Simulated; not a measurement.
# EuFe2P2: geometry relaxation (part 1 of 2)

System: EuFe2P2 (I4/mmm, 5 atoms in the cell).
Method: DFT PBE+U, scalar-relativistic, plane waves, PAW, Ueff = 6 eV on Eu f, spin-polarised.

Figures and captions count atoms from 1; the log counts them from 0 in places.

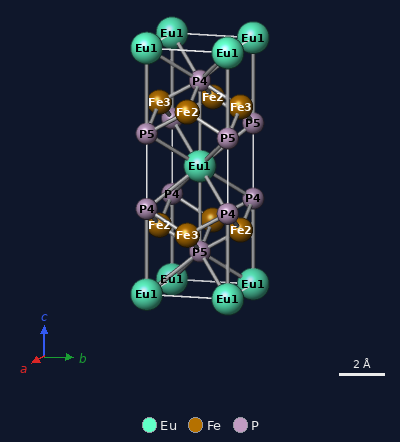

Fig. 1: The input geometry (ball-and-stick view of the cell 2 times as large as that of the calculation, set on its symmetry axes, seen slightly off an axis; atoms are numbered from 1 in the order of the input).

The input:
```yaml
crystal:
  lattice:
    - [-1.9012563768, 1.9012563768, 5.6083401362]
    - [1.9012563768, -1.9012563768, 5.6083401362]
    - [1.9012563768, 1.9012563768, -5.6083401362]
  atoms:
    - { symbol: Eu, position: [0.0, 0.0, 0.0], spin: 7.6 }
    - { symbol: Fe, position: [0.25, 0.75, 0.5], spin: -0.11 }
    - { symbol: Fe, position: [0.75, 0.25, 0.5], spin: -0.11 }
    - { symbol: P, position: [0.347076624, 0.347076624, 0.0] }
    - { symbol: P, position: [0.652923376, 0.652923376, 0.0] }
basis:
  ecutwfc: 420
  ecutrho_ratio: 4
kpoints:
  mp_grid: { grid: [8, 8, 8] }
hamiltonian:
  xc: pbe
  hubbard:
    sites:
      - { species: Eu, l: f, u_eff: 6.0, starting_ns: start.occupation_matrices }
    ns_hold: { iters: 6 }
scf:
  occupations: { method: gaussian, width: 0.05 }
  lower_state_search: "off"
output:
  forces: true
  stress: true
  eigenvalues: true
  populations: true
magnetization:
  spin_polarized: true
relax:
  f_tol: 0.01
  max_steps: 40
  cell: { stress_tol: 0.1, fix: [volume] }
```

Run as:
```bash
dft run input.yaml --threads 2 --pin off --max-ram 5120MiB --backend cpu --events-out ev --progress --plain --runs-dir out
```

What the program printed:
```
basis.fft_grid_basis auto: the FFT boxes are laid along the combinations [[1, 0, 1], [0, 1, 1], [0, 0, 1]] of the cell's own vectors, 3.803, 3.803 and 6.220 Å long. The dense box has 27×27×45 points. Along the cell's own vectors, as sized, it would have 45×45×45, 2.78 times as many. Of the 16 symmetry operations that the crystal satisfies within crystal.symmetry.tolerance (time reversal apart; of a slab, those that keep its plane) the dense box along the cell's own vectors carries 16, and the one as laid loses 12 of those. basis.fft_grid_basis: typed keeps the cell's own vectors: state it where this run's energies or levels are differenced outside the engine with another run's, or held beside a run that keeps those vectors.
Eu: projections on atomic orbitals take those of the free atom [Kr 4d10] 4f7 5s2 5p6 5d0 6s2, of charge +0.00 (hamiltonian.pseudopotentials.projection_atoms); the dataset's partial waves leave at most 1.0e-3 of an orbital's norm unspanned inside its sphere
Fe: projections on atomic orbitals take those of the free atom [Ne] 3s2 3p6 3d6 4s2, of charge +0.00 (hamiltonian.pseudopotentials.projection_atoms); the dataset's partial waves leave at most 1.1e-6 of an orbital's norm unspanned inside its sphere
P: projections on atomic orbitals take those of the free atom [Ne] 3s2 3p3, of charge +0.00 (hamiltonian.pseudopotentials.projection_atoms); the dataset's partial waves leave at most 1.0e-7 of an orbital's norm unspanned inside its sphere
hamiltonian.hubbard.sites[].starting_ns: atoms 0 take their starting occupation matrices from start.occupation_matrices, whose run converged (SHA-256 )
Engine: dft, aarch64-unknown-linux-gnu
Pseudopotentials: kind: paw
Pseudopotential: Eu, paw, valence charge 17, recommended cutoff 420 eV (normal), Eu.paw
Pseudopotential: Fe, paw, valence charge 16, recommended cutoff 420 eV (normal), Fe.paw
Pseudopotential: P, paw, valence charge 5, recommended cutoff 420 eV (normal), P.paw
Functional definition: PBE
  parameter kappa = 0.804
  parameter beta = 0.06672455060314922
  exchange = pbe_x(kappa = kappa, mu = beta*pi^2/3)
  correlation = pbe_c(beta = beta)
Crystal: 5 atoms, lattice volume = 81.092 Å³
Basis set: ecut = 420 eV, 1591 PW (Γ), FFT grids on a1+a3, a2+a3, a3, exchange–correlation on 54×54×90 points (8 copies of the dense FFT grid, shifted against one another)
Bands: 41, of which v1, the nominal top of the filled ones, is band 30 counted from 1 (29 counted from 0)
Symmetry: 16 space group operations
Space group: I4/mmm (ITA 139), of the structure as read, at distance tolerance 4.3e-5 Å
Magnetic group: BNS 139.531 (UNI 1191), of the structure as read, at distance tolerance 4.3e-5 Å
k-points: 59 of 512
Non-local potential: Eu, projectors of the file, l = 0: 3, l = 1: 2, l = 2: 2, l = 3: 3
Non-local potential: Fe, projectors of the file, l = 0: 3, l = 1: 2, l = 2: 3, l = 3: 1
Non-local potential: P, projectors of the file, l = 0: 2, l = 1: 2, l = 2: 2
PAW form: soft (Blöchl's): semilocal exchange-correlation on the pseudo side does not see the compensation charge
PAW one-centre angular grid: Eu, 590 points (default); XC on 64 Gauss nodes
PAW one-centre angular grid: Fe, 590 points (default); XC on 64 Gauss nodes
PAW one-centre angular grid: P, 110 points (default); XC on 64 Gauss nodes
Initial density: superposition of atomic densities (chi_scale 0.1, normalization cell)
Starting moments: Σ|m| = 7.82 μB on 3 of 5 sites
Initial wavefunctions: pseudopotential atomic-orbital guess
Functional: x = pbe(κ = 0.804, μ = 0.2195149727645171), c = pbe(β = 0.06672455060314922)
SCF iter   1: F=—  HF=-19242.467914 eV  |F-HF|=—  |Δ(HF+E_count)|=         —  Δρ=2.15e-1 (↑2.15e-1 ↓1.65e-1)  dr2=1.11e1  dr2_m=2.57e1  M=7.074 μB ∫|m|=7.420 μB  β_m=1.00  ethr=3.10e-3  ⟨swp⟩=7.2  Hψ=20489  notcnv=0
preconditioner: auto → Resta (q_TF=auto, 2.587 Å⁻¹)  ε∞=8.0  [insulator: Δε(μ)=0.058 eV  Ē_g=9.965 eV  σ=0.050 eV  W_gap=0.58  n_scr=24 (ndim 8)  ℏωp=26.4 eV  f_vac=0.000  D(μ)=1.04/eV (n_scr^D=2)  ε∞_Penn≈8.0]
spin=Collinear: Resta preconditioning applied to the charge; magnetization (m = ρ↑ − ρ↓) channel mixes plain (no charge-response kernel on spin).
SCF iter   2: F=—  HF=-19236.050952 eV  |F-HF|=—  |Δ(HF+E_count)|=    6.42e0  Δρ=5.02e-2 (↑5.02e-2 ↓3.67e-2)  dr2=2.86e0  dr2_m=4.83e-1  M=6.924 μB ∫|m|=7.351 μB  β_m=1.00  ethr=3.10e-3  ⟨swp⟩=3.5  Hψ=11200  notcnv=0  defer=510
preconditioner: auto → Kerker (q_TF=auto, 2.587 Å⁻¹)  [metal: Δε(μ)=0.003 eV  Ē_g=9.905 eV  σ=0.050 eV  W_gap=0.04  n_scr=24 (ndim 8)  ℏωp=26.4 eV  f_vac=0.000  D(μ)=3.12/eV (n_scr^D=32)]
spin=Collinear: Kerker preconditioning applied to the charge; magnetization (m = ρ↑ − ρ↓) channel mixes plain (no charge-response kernel on spin).
SCF iter   3: F=—  HF=-19238.455866 eV  |F-HF|=—  |Δ(HF+E_count)|=    2.40e0  Δρ=2.07e-2 (↑2.07e-2 ↓1.44e-2)  dr2=2.10e0  dr2_m=3.16e-2  M=6.900 μB ∫|m|=7.267 μB  β_m=0.30  ethr=3.10e-3  ⟨swp⟩=3.0  Hψ=8561  notcnv=0  defer=484
SCF iter   4: F=—  HF=-19240.478129 eV  |F-HF|=—  |Δ(HF+E_count)|=    2.02e0  Δρ=1.00e-2 (↑1.00e-2 ↓6.43e-3)  dr2=1.84e-1  dr2_m=2.09e-2  M=6.839 μB ∫|m|=7.286 μB  β_m=1.00  ethr=3.10e-3  ⟨swp⟩=2.8  Hψ=8585  notcnv=0  defer=472
SCF iter   5: F=—  HF=-19241.873729 eV  |F-HF|=—  |Δ(HF+E_count)|=    1.40e0  Δρ=7.58e-3 (↑7.58e-3 ↓3.06e-3)  dr2=6.26e-2  dr2_m=8.81e-3  M=6.866 μB ∫|m|=7.356 μB  β_m=1.00  ethr=3.12e-4  ⟨swp⟩=3.3  Hψ=9455  notcnv=0  defer=462
SCF iter   6: F=—  HF=-19242.349829 eV  |F-HF|=—  |Δ(HF+E_count)|=   4.76e-1  Δρ=4.01e-3 (↑4.01e-3 ↓2.85e-3)  dr2=1.69e-2  dr2_m=3.14e-3  M=6.845 μB ∫|m|=7.342 μB  β_m=1.00  ethr=1.06e-4  ⟨swp⟩=2.8  Hψ=8565  notcnv=0  defer=460
SCF iter   7: F=—  HF=-19242.701455 eV  |F-HF|=—  |Δ(HF+E_count)|=   3.52e-1  Δρ=1.84e-3 (↑1.84e-3 ↓1.45e-3)  dr2=6.76e-3  dr2_m=5.48e-4  M=6.846 μB ∫|m|=7.348 μB  β_m=0.30  ethr=2.87e-5  ⟨swp⟩=2.4  Hψ=9113  notcnv=0  defer=460
Mixer restart at iter 7: flushing history
spin-set hold released at iteration 7 (site moments contracting): the magnetisation degrees of freedom join the quasi-Newton model from the next iteration; the mixer history was flushed
SCF iter   8: F=—  HF=-19242.825332 eV  |F-HF|=—  |Δ(HF+E_count)|=         —  Δρ=1.02e-3 (↑8.52e-4 ↓1.02e-3)  dr2=1.24e-3  dr2_m=3.70e-4  M=6.846 μB ∫|m|=7.356 μB  β_m=0.30  ethr=1.15e-5  ⟨swp⟩=2.2  Hψ=7379  notcnv=0  defer=460
SCF iter   9: F=—  HF=-19242.885740 eV  |F-HF|=—  |Δ(HF+E_count)|=   6.04e-2  Δρ=1.07e-3 (↑7.78e-4 ↓1.07e-3)  dr2=1.41e-3  dr2_m=4.51e-4  M=6.845 μB ∫|m|=7.356 μB  β_m=0.64  ethr=2.10e-6  ⟨swp⟩=2.1  Hψ=7405  notcnv=0  defer=460
SCF iter  10: F=—  HF=-19242.948507 eV  |F-HF|=—  |Δ(HF+E_count)|=   6.28e-2  Δρ=3.25e-3 (↑3.25e-3 ↓2.65e-3)  dr2=2.48e-2  dr2_m=2.04e-4  M=6.841 μB ∫|m|=7.371 μB  β_m=0.45  ethr=2.10e-6  ⟨swp⟩=3.1  Hψ=10483  notcnv=0  defer=460
SCF iter  11: F=—  HF=-19242.945994 eV  |F-HF|=—  |Δ(HF+E_count)|=   2.51e-3  Δρ=6.09e-4 (↑6.09e-4 ↓5.52e-4)  dr2=3.56e-4  dr2_m=2.17e-4  M=6.842 μB ∫|m|=7.363 μB  β_m=0.69  ethr=2.10e-6  ⟨swp⟩=2.3  Hψ=8794  notcnv=0  defer=460
SCF iter  12: F=—  HF=-19242.946097 eV  |F-HF|=—  |Δ(HF+E_count)|=   1.04e-4  Δρ=2.57e-4 (↑1.03e-4 ↓2.57e-4)  dr2=1.23e-4  dr2_m=1.56e-5  M=6.841 μB ∫|m|=7.367 μB  β_m=0.79  ethr=6.04e-7  ⟨swp⟩=2.0  Hψ=5776  notcnv=0  defer=460
SCF iter  13: F=—  HF=-19242.946132 eV  |F-HF|=—  |Δ(HF+E_count)|=   3.42e-5  Δρ=1.97e-4 (↑1.97e-4 ↓1.21e-4)  dr2=7.29e-5  dr2_m=9.76e-6  M=6.839 μB ∫|m|=7.369 μB  β_m=0.66  ethr=2.08e-7  ⟨swp⟩=1.8  Hψ=6037  notcnv=0  defer=460
SCF iter  14: F=—  HF=-19242.946119 eV  |F-HF|=—  |Δ(HF+E_count)|=   1.24e-5  Δρ=8.34e-5 (↑6.75e-5 ↓8.34e-5)  dr2=1.20e-5  dr2_m=3.08e-6  M=6.839 μB ∫|m|=7.371 μB  β_m=0.83  ethr=1.24e-7  ⟨swp⟩=2.0  Hψ=6223  notcnv=0  defer=460
SCF iter  15: F=—  HF=-19242.946119 eV  |F-HF|=—  |Δ(HF+E_count)|=   2.03e-7  Δρ=1.19e-5 (↑1.19e-5 ↓1.15e-5)  dr2=1.10e-7  dr2_m=5.19e-8  M=6.838 μB ∫|m|=7.374 μB  β_m=0.83  ethr=2.04e-8  ⟨swp⟩=2.0  Hψ=6586  notcnv=0  defer=460
iter 16 did not close the SCF: its close was put off until two iterations running show no level that it waits for move by more than its bar (scf_convergence_deferred on its scf_iter line)
SCF iter  16: F=-19242.946119 eV  HF=-19242.946119 eV  |F-HF|=2.67e-8  |Δ(HF+E_count)|=   1.18e-8  Δρ=6.84e-6 (↑6.84e-6 ↓4.22e-6)  dr2=5.54e-8  dr2_m=1.42e-8  M=6.838 μB ∫|m|=7.374 μB  β_m=0.92  ethr=1.69e-10  ⟨swp⟩=15.2  Hψ=28533  notcnv=0
iter 17 did not close the SCF: its close was put off until two iterations running show no level that it waits for move by more than its bar (scf_convergence_deferred on its scf_iter line)
SCF iter  17: F=-19242.946119 eV  HF=-19242.946119 eV  |F-HF|=2.76e-8  |Δ(HF+E_count)|=   1.26e-8  Δρ=4.52e-6 (↑4.52e-6 ↓1.78e-6)  dr2=3.00e-8  dr2_m=2.85e-9  M=6.838 μB ∫|m|=7.374 μB  β_m=0.96  ethr=9.40e-11  ⟨swp⟩=3.0  Hψ=16433  notcnv=0
SCF iter  18: F=-19242.946119 eV  HF=-19242.946119 eV  |F-HF|=9.31e-10  |Δ(HF+E_count)|=   1.78e-9  Δρ=1.10e-6 (↑1.10e-6 ↓3.78e-7)  dr2=1.69e-9  dr2_m=1.75e-10  M=6.838 μB ∫|m|=7.374 μB  ethr=5.08e-11  ⟨swp⟩=2.6  Hψ=14436  notcnv=0
SCF 1 converged in 18 iterations: F = -19242.946119 eV  dr2 = 1.69e-9
  greatest PAW one-centre occupation: 1.000 electrons in one spin orbital (limit 2), on the Fe atom at site 2 (counted from 0), in its partial waves of l = 1
relax step   1: F+E_penalty+E_count = -19242.94611949 eV  Δ(F+E_penalty+E_count) = +0.000e0 eV  max|allowed force component| = 1.317e-1 eV/Å  Δτ_max = 0.0000 Å  P = -0.253 GPa  Ω = 81.092 Å³  fix = [volume]  reactions: volume -0.253 GPa  (18 SCF iters, dr2 threshold 1.00e-7 eV, accepted)
Initial density: handed on by an earlier stage of this run
Starting moments: Σ|m| = 7.82 μB on 3 of 5 sites; this step starts from the density that it was given
Initial wavefunctions: those handed on with the density
iter 1 solved again at ethr=6.75e-7 eV; its pass at ethr=3.10e-3 eV (dr2=3.98e-4 eV) is discarded
SCF iter   1: F=—  HF=-19242.947377 eV  |F-HF|=—  |Δ(HF+E_count)|=         —  Δρ=4.34e-4 (↑4.34e-4 ↓3.65e-4)  dr2=3.88e-4  dr2_m=6.43e-5  M=6.837 μB ∫|m|=7.376 μB  β_m=0.30  ethr=6.75e-7  ⟨swp⟩=2.9  Hψ=27288  notcnv=0
preconditioner: auto → Kerker (q_TF=auto, 2.587 Å⁻¹)  [metal: Δε(μ)=0.013 eV  Ē_g=9.873 eV  σ=0.050 eV  W_gap=0.15  n_scr=24 (ndim 8)  ℏωp=26.4 eV  f_vac=0.000  D(μ)=2.15/eV (n_scr^D=10)]
spin=Collinear: Kerker preconditioning applied to the charge; magnetization (m = ρ↑ − ρ↓) channel mixes plain (no charge-response kernel on spin).
SCF iter   2: F=—  HF=-19242.947372 eV  |F-HF|=—  |Δ(HF+E_count)|=   5.30e-6  Δρ=2.92e-4 (↑2.92e-4 ↓2.61e-4)  dr2=9.01e-5  dr2_m=3.32e-5  M=6.837 μB ∫|m|=7.375 μB  β_m=0.34  ethr=6.58e-7  ⟨swp⟩=1.5  Hψ=5038  notcnv=0
SCF iter   3: F=—  HF=-19242.947374 eV  |F-HF|=—  |Δ(HF+E_count)|=   2.23e-6  Δρ=1.99e-4 (↑1.99e-4 ↓1.72e-4)  dr2=9.09e-5  dr2_m=1.61e-5  M=6.837 μB ∫|m|=7.375 μB  β_m=0.35  ethr=1.53e-7  ⟨swp⟩=2.2  Hψ=6852  notcnv=0
SCF iter   4: F=—  HF=-19242.947372 eV  |F-HF|=—  |Δ(HF+E_count)|=   1.84e-6  Δρ=4.99e-5 (↑4.99e-5 ↓4.97e-5)  dr2=9.98e-6  dr2_m=6.78e-7  M=6.837 μB ∫|m|=7.375 μB  β_m=0.48  ethr=1.53e-7  ⟨swp⟩=1.7  Hψ=5490  notcnv=0
SCF iter   5: F=—  HF=-19242.947370 eV  |F-HF|=—  |Δ(HF+E_count)|=   1.81e-6  Δρ=1.86e-5 (↑1.86e-5 ↓1.52e-5)  dr2=1.07e-6  dr2_m=1.11e-7  M=6.837 μB ∫|m|=7.375 μB  β_m=0.55  ethr=1.69e-8  ⟨swp⟩=2.1  Hψ=7433  notcnv=0
SCF iter   6: F=—  HF=-19242.947370 eV  |F-HF|=—  |Δ(HF+E_count)|=   1.00e-7  Δρ=6.68e-6 (↑6.68e-6 ↓5.86e-6)  dr2=1.28e-7  dr2_m=1.18e-8  M=6.837 μB ∫|m|=7.375 μB  β_m=0.67  ethr=1.82e-9  ⟨swp⟩=2.5  Hψ=7504  notcnv=0
SCF iter   7: F=-19242.947370 eV  HF=-19242.947370 eV  |F-HF|=2.84e-8  |Δ(HF+E_count)|=   9.59e-9  Δρ=3.80e-6 (↑2.47e-6 ↓3.80e-6)  dr2=3.98e-8  dr2_m=5.66e-10  M=6.837 μB ∫|m|=7.375 μB  ethr=2.16e-10  ⟨swp⟩=4.8  Hψ=20676  notcnv=0
SCF 2 converged in 7 iterations: F = -19242.947370 eV  dr2 = 3.98e-8
relax step   2: F+E_penalty+E_count = -19242.94737021 eV  Δ(F+E_penalty+E_count) = -1.251e-3 eV  max|allowed force component| = 5.158e-2 eV/Å  Δτ_max = 0.0055 Å  P = -0.545 GPa  Ω = 81.092 Å³  energy of the carried Pulay correction = -6.861e-18 eV  fix = [volume]  reactions: volume -0.545 GPa  (7 SCF iters, dr2 threshold 5.00e-7 eV, accepted)
Basis set: ecut = 420 eV, 1607 PW (Γ), FFT grids on a1+a3, a2+a3, a3, exchange–correlation on 54×54×90 points (8 copies of the dense FFT grid, shifted against one another)
iter 1 solved again at ethr=2.77e-7 eV; its pass at ethr=3.10e-3 eV (dr2=1.63e-4 eV) is discarded
SCF iter   1: F=—  HF=-19242.947622 eV  |F-HF|=—  |Δ(HF+E_count)|=         —  Δρ=3.25e-4 (↑3.25e-4 ↓2.82e-4)  dr2=1.61e-4  dr2_m=4.70e-5  M=6.837 μB ∫|m|=7.376 μB  β_m=0.30  ethr=2.77e-7  ⟨swp⟩=2.9  Hψ=27261  notcnv=0
preconditioner: auto → Kerker (q_TF=auto, 2.587 Å⁻¹)  [metal: Δε(μ)=0.015 eV  Ē_g=9.868 eV  σ=0.050 eV  W_gap=0.17  n_scr=24 (ndim 8)  ℏωp=26.4 eV  f_vac=0.000  D(μ)=2.14/eV (n_scr^D=10)]
spin=Collinear: Kerker preconditioning applied to the charge; magnetization (m = ρ↑ − ρ↓) channel mixes plain (no charge-response kernel on spin).
SCF iter   2: F=—  HF=-19242.947627 eV  |F-HF|=—  |Δ(HF+E_count)|=   4.72e-6  Δρ=2.32e-4 (↑2.32e-4 ↓2.01e-4)  dr2=4.56e-5  dr2_m=2.45e-5  M=6.837 μB ∫|m|=7.375 μB  β_m=0.39  ethr=2.73e-7  ⟨swp⟩=1.4  Hψ=4965  notcnv=0
SCF iter   3: F=—  HF=-19242.947632 eV  |F-HF|=—  |Δ(HF+E_count)|=   5.62e-6  Δρ=1.53e-4 (↑1.53e-4 ↓1.36e-4)  dr2=5.00e-5  dr2_m=9.97e-6  M=6.837 μB ∫|m|=7.375 μB  β_m=0.49  ethr=7.72e-8  ⟨swp⟩=2.3  Hψ=6738  notcnv=0
SCF iter   4: F=—  HF=-19242.947632 eV  |F-HF|=—  |Δ(HF+E_count)|=   2.39e-8  Δρ=1.83e-5 (↑1.83e-5 ↓1.66e-5)  dr2=2.08e-6  dr2_m=2.97e-8  M=6.837 μB ∫|m|=7.375 μB  β_m=0.55  ethr=7.72e-8  ⟨swp⟩=2.4  Hψ=6797  notcnv=0
SCF iter   5: F=—  HF=-19242.947632 eV  |F-HF|=—  |Δ(HF+E_count)|=   4.34e-7  Δρ=1.38e-5 (↑1.38e-5 ↓1.04e-5)  dr2=5.94e-7  dr2_m=6.05e-8  M=6.837 μB ∫|m|=7.375 μB  β_m=0.60  ethr=3.53e-9  ⟨swp⟩=2.3  Hψ=7509  notcnv=0
SCF iter   6: F=—  HF=-19242.947632 eV  |F-HF|=—  |Δ(HF+E_count)|=   6.35e-8  Δρ=3.20e-6 (↑3.14e-6 ↓3.20e-6)  dr2=3.29e-8  dr2_m=2.53e-9  M=6.837 μB ∫|m|=7.375 μB  β_m=0.69  ethr=1.01e-9  ⟨swp⟩=2.2  Hψ=7335  notcnv=0
SCF iter   7: F=—  HF=-19242.947632 eV  |F-HF|=—  |Δ(HF+E_count)|=   1.66e-9  Δρ=1.96e-6 (↑1.09e-6 ↓1.96e-6)  dr2=8.47e-9  dr2_m=4.55e-10  M=6.837 μB ∫|m|=7.375 μB  β_m=0.69  ethr=5.58e-11  ⟨swp⟩=4.2  Hψ=20067  notcnv=0
Mixer restart at iter 7: flushing history
SCF iter   8: F=—  HF=-19242.947632 eV  |F-HF|=—  |Δ(HF+E_count)|=         —  Δρ=1.91e-6 (↑1.09e-6 ↓1.91e-6)  dr2=7.64e-9  dr2_m=4.60e-10  M=6.837 μB ∫|m|=7.375 μB  β_m=0.69  ethr=1.44e-11  ⟨swp⟩=1.0  Hψ=4838  notcnv=0
SCF iter   9: F=-19242.947632 eV  HF=-19242.947632 eV  |F-HF|=2.30e-8  |Δ(HF+E_count)|=   3.11e-7  Δρ=3.96e-6 (↑3.96e-6 ↓1.15e-6)  dr2=1.70e-8  dr2_m=2.10e-9  M=6.837 μB ∫|m|=7.375 μB  ethr=1.29e-11  ⟨swp⟩=3.1  Hψ=11485  notcnv=0
SCF 3 converged in 9 iterations: F = -19242.947632 eV  dr2 = 1.70e-8
relax step   3: F+E_penalty+E_count = -19242.94763224 eV  Δ(F+E_penalty+E_count) = -2.620e-4 eV  max|allowed force component| = 4.479e-4 eV/Å  Δτ_max = 0.0036 Å  P = -0.765 GPa  Ω = 81.092 Å³  energy of the carried Pulay correction = +1.372e-17 eV  fix = [volume]  reactions: volume -0.765 GPa  (9 SCF iters, dr2 threshold 1.66e-7 eV, accepted)
Initial wavefunctions: pseudopotential atomic-orbital guess (no wavefunctions were taken with the density)
iter 1 solved again at ethr=8.73e-7 eV; its pass at ethr=3.10e-3 eV (dr2=5.15e-4 eV) is discarded
```

Cost: the PBE+U fixed-volume relaxation behind this (5 atoms in its input) took 88 s on 2 threads of Arm Neoverse V2, with a peak memory of 0.74 GiB. The host was shared, so the time is rough. The program was a development build.
